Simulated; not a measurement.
# H3NSi: interaction energy of a dimer with the counterpoise correction from a Python script

Wanted for H3NSi: the interaction energy of a dimer with the counterpoise correction. SMILES: N[SiH].

Computed with an electronic-structure code through its Python package. Level of theory: MP2/def2-SVP.

### 1 The structure

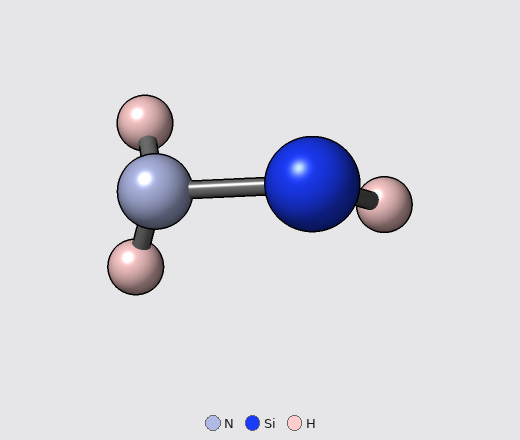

The starting structure, viewed from a chosen angle; nitrogen light blue, silicon blue, hydrogen pink.

The script holds or builds the structure itself.

### 2 Script

dimer.py reads:

```python
import dft

FIRST = [
    ("N", (-0.2174, -0.652, 0.4372)),
    ("Si", (0.4637, 0.9148, 0.6026)),
    ("H", (0.2625, -1.1958, -0.2003)),
    ("H", (-1.0905, -0.5012, -0.0484)),
    ("H", (0.5816, 1.434, -0.791)),
]
SECOND = [
    ("N", (-0.9977, -1.7051, 5.2859)),
    ("Si", (0.2968, -2.0522, 4.2135)),
    ("H", (-1.8509, -1.6765, 4.8347)),
    ("H", (-0.8713, -0.7336, 5.533)),
    ("H", (0.1443, -1.0767, 3.0952)),
]

def energy(atoms, ghosts=()):
    molecule = dft.Crystal.molecule()
    for symbol, xyz in atoms:
        molecule = molecule.atom(symbol, xyz)
    calc = (
        molecule.calculation()
        .basis(gaussian="def2-SVP")
        .correlation("MP2")
    )
    deck = calc.input()
    if ghosts:
        deck = deck.set(dft.key.basis.gaussian.ghost_atoms, [{"symbol": s, "position_ang": list(xyz)} for s, xyz in ghosts])
    return dft.Session.from_dict(deck).plan().execute().report["free_energy_ev"]


def main() -> None:
    both = energy(FIRST + SECOND)
    alone = energy(FIRST) + energy(SECOND)
    ghosted = energy(FIRST, SECOND) + energy(SECOND, FIRST)
    print(f"dimer {both:.6f} eV")
    print(f"interaction, uncorrected   {23.060548 * (both - alone):8.3f} kcal/mol")
    print(f"interaction, counterpoise  {23.060548 * (both - ghosted):8.3f} kcal/mol")
    print(f"basis-set superposition    {23.060548 * (alone - ghosted):8.3f} kcal/mol")


if __name__ == "__main__":
    main()
```

### 3 The run

Command:

```console
python dimer.py
```

Output:

```text
dimer -18785.701019 eV
interaction, uncorrected      0.153 kcal/mol
interaction, counterpoise     1.507 kcal/mol
basis-set superposition       1.355 kcal/mol
```

It took 4 s on 1 thread of Arm Neoverse V1, shared host; peak memory 0.22 GiB.

### 4 Run by run

One row for each of the 5 runs:

```csv
run,system,ghost atoms,energy (eV),iterations in all,CPU time (s)
1,H6N2Si2,not set,-18785.7010,16,1.6
2,H3NSi,not set,-9392.8539,16,0.21
3,H3NSi,not set,-9392.8538,16,0.21
4,H3NSi,a list of 5,-9392.9046,15,0.74
5,H3NSi,a list of 5,-9392.8618,15,0.75
```

Totals carry meaning only in balanced differences at one level of theory.

### 5 What came out

| quantity | value |
| --- | --- |
| interaction energy, uncorrected | 0.153 kcal/mol |
| interaction energy, counterpoise | 1.507 kcal/mol |
| runs compared | 5 |

The pair is unbound at this geometry and level. Uncorrected it is 0.153 kcal/mol, with the counterpoise correction 1.507 kcal/mol; the difference, 1.35 kcal/mol, is the superposition error. The pose is repulsive. The dimer is a generated trial pose of unrelaxed monomers, not a minimum, so the figure is no binding energy, and the basis set is small.
